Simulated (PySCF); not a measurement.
**NMR shielding calculation of C2H16N2O2Si4**

System: C2H16N2O2Si4.
Method: GIAO PBE0/6-31G* NMR shielding, non-relativistic, gas phase (PySCF 2.14.0).

The geometry comes from this level: GFN2-xTB. Figures and captions count atoms from 1; the log counts them from 0 in places.

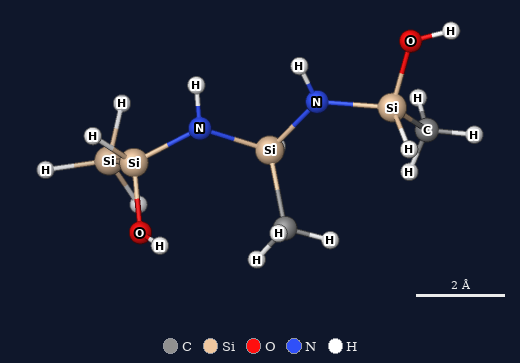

The structure as given in the input (ball-and-stick view, seen at a tilt).

**Input file**
```
{"job": {"xc": "PBE0", "basis": "6-31G*", "kind": "nmr", "pop": false}, "charge": 0, "multiplicity": 1}
C      3.401724     0.424488    -1.239796
Si     3.023077    -0.494458     0.372570
O      3.962140    -0.008306     1.618054
N      1.444733    -0.109126     0.934833
Si    -0.017597    -0.031487     0.017156
C     -0.198488    -1.579041    -1.060069
N     -1.287120     0.046442     1.191067
Si    -2.997215     0.073284     0.866388
O     -3.338886    -1.133611    -0.169541
Si    -3.778733     1.929142    -0.235132
H      2.679957     0.167636    -2.006879
H      4.388508     0.180219    -1.623486
H      3.358257     1.500763    -1.100603
H      3.200092    -1.941230     0.177548
H      4.910242    -0.027529     1.535206
H      1.382062     0.072480     1.921355
H     -0.009880     1.167692    -0.844579
H     -1.092283    -1.529778    -1.673118
H      0.653539    -1.677329    -1.724734
H     -0.247929    -2.483168    -0.460043
H     -1.021173     0.481000     2.058377
H     -3.562329    -0.237391     2.193119
H     -2.925813    -1.987502    -0.061200
H     -3.571587     1.928468    -1.689006
H     -5.222844     2.121295    -0.040281
H     -3.153500     3.169660     0.248242
```

The first line tells a small driver script what to run in PySCF; the rest is the geometry in Å.

Hardware: 1 CPU thread, shared host.

Launched with:
```bash
OMP_NUM_THREADS=1 python <driver script> task.json out
```

**Output**
```
coarse grid: 22888 points
cycle   1  E = -1502.8422664078  dE =  9.467e-01  |g| = 1.148e+00  |ddm| = 4.477e+00
cycle   2  E = -1502.5851549558  dE =  2.571e-01  |g| = 1.605e+00  |ddm| = 2.391e+00
cycle   3  E = -1503.1059167194  dE = -5.208e-01  |g| = 1.299e-01  |ddm| = 1.581e+00
cycle   4  E = -1503.1091704597  dE = -3.254e-03  |g| = 5.082e-02  |ddm| = 1.476e-01
cycle   5  E = -1503.1097855249  dE = -6.151e-04  |g| = 9.497e-03  |ddm| = 5.329e-02
cycle   6  E = -1503.1098033082  dE = -1.778e-05  |g| = 4.601e-03  |ddm| = 1.455e-02
cycle   7  E = -1503.1098081918  dE = -4.884e-06  |g| = 4.710e-04  |ddm| = 4.567e-03
final grid: 200472 points
cycle   8  E = -1502.9903620626  dE = -2.631e-05  |g| = 1.072e-02  |ddm| = 2.342e-02
cycle   9  E = -1502.9903410421  dE =  2.102e-05  |g| = 1.463e-02  |ddm| = 2.244e-02
cycle  10  E = -1502.9903889784  dE = -4.794e-05  |g| = 1.269e-03  |ddm| = 1.319e-02
cycle  11  E = -1502.9903893493  dE = -3.709e-07  |g| = 1.246e-04  |ddm| = 1.196e-03
cycle  12  E = -1502.9903893521  dE = -2.803e-09  |g| = 6.955e-05  |ddm| = 1.702e-04
cycle  13  E = -1502.9903893531  dE = -9.741e-10  |g| = 2.128e-05  |ddm| = 7.913e-05
```

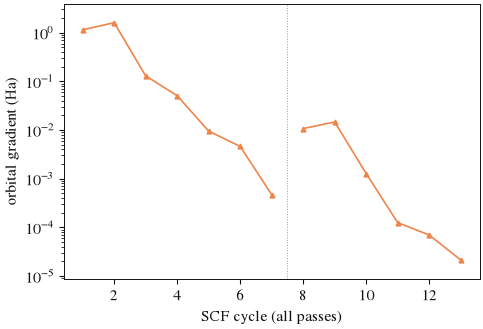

Convergence of the self-consistent field: orbital gradient against the SCF cycle. The dotted line marks the change from a coarse to the final integration grid. The first 7 cycles use a coarse grid, the final grid takes over at cycle 8, and the field converges after 13 cycles in all.

```
converged SCF energy = -1502.9903893531

GIAO shielding tensors (ppm)
atom      isotropic    diamagn.    paramagn.     s11        s22        s33       span
  0 C      192.384     254.602     -62.218    186.602    188.897    201.652     15.050
  1 Si     417.367     881.098    -463.731    382.322    425.683    444.096     61.774
  2 O      302.730     385.662     -82.932    277.177    296.208    334.806     57.629
  3 N      238.755     326.498     -87.742    191.956    255.407    268.902     76.946
  4 Si     422.490     886.406    -463.916    388.950    432.987    445.534     56.584
  5 C      190.604     257.256     -66.652    185.075    188.023    198.715     13.640
  6 N      224.427     327.451    -103.023    186.602    237.653    249.027     62.426
  7 Si     406.043     881.732    -475.689    373.857    408.037    436.235     62.378
  8 O      292.676     393.341    -100.665    249.915    291.629    336.484     86.569
  9 Si     503.598     882.158    -378.559    491.245    505.343    514.207     22.962
 10 H       32.320      34.121      -1.802     27.405     32.076     37.478     10.073
 11 H       32.491      29.050       3.441     28.481     29.317     39.675     11.194
 12 H       32.200      32.164       0.036     28.425     30.128     38.047      9.622
 13 H       26.555      31.044      -4.489     23.019     25.033     31.613      8.593
 14 H       31.436      26.258       5.178     23.251     26.021     45.037     21.785
 15 H       32.560      33.697      -1.137     23.628     32.240     41.813     18.185
 16 H       26.453      36.519     -10.066     22.142     26.704     30.512      8.370
 17 H       32.081      34.658      -2.577     27.005     31.385     37.853     10.847
 18 H       32.302      34.468      -2.166     27.229     31.191     38.487     11.259
 19 H       32.301      34.209      -1.908     29.091     30.298     37.514      8.423
 20 H       32.715      34.407      -1.692     24.729     31.582     41.833     17.104
 21 H       26.254      28.658      -2.404     22.520     24.008     32.235      9.716
 22 H       31.103      31.000       0.104     23.429     28.172     41.709     18.280
 23 H       28.709      31.143      -2.433     25.383     27.529     33.215      7.832
 24 H       28.965      27.599       1.365     25.731     26.348     34.814      9.082
 25 H       29.028      30.753      -1.726     25.594     27.783     33.706      8.112
```

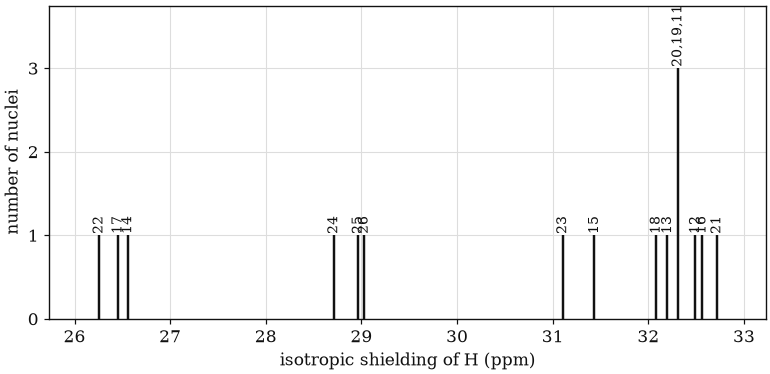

Isotropic shieldings of the hydrogen nuclei in this fixed geometry, labelled by atom number; shielding grows to the right, so chemical shift grows to the left. The least shielded is H22 (26.3 ppm), the most shielded H21 (32.7 ppm).

**Summary**

- outcome: converged
- total energy: −1502.990389 hartree
- HOMO: −6.89 eV
- LUMO: 0.24 eV
- dipole moment: 2.82 D
- isotropic shielding, C: 190.6 to 192.4 ppm
- isotropic shielding, Si: 406.0 to 503.6 ppm
- isotropic shielding, O: 292.7 to 302.7 ppm
- isotropic shielding, N: 224.4 to 238.8 ppm
- isotropic shielding, H: 26.3 to 32.7 ppm
- wall time: 43 s
- peak memory: 1 GiB

Hardware used: one thread of Arm Neoverse V1. The machine was shared with other jobs.
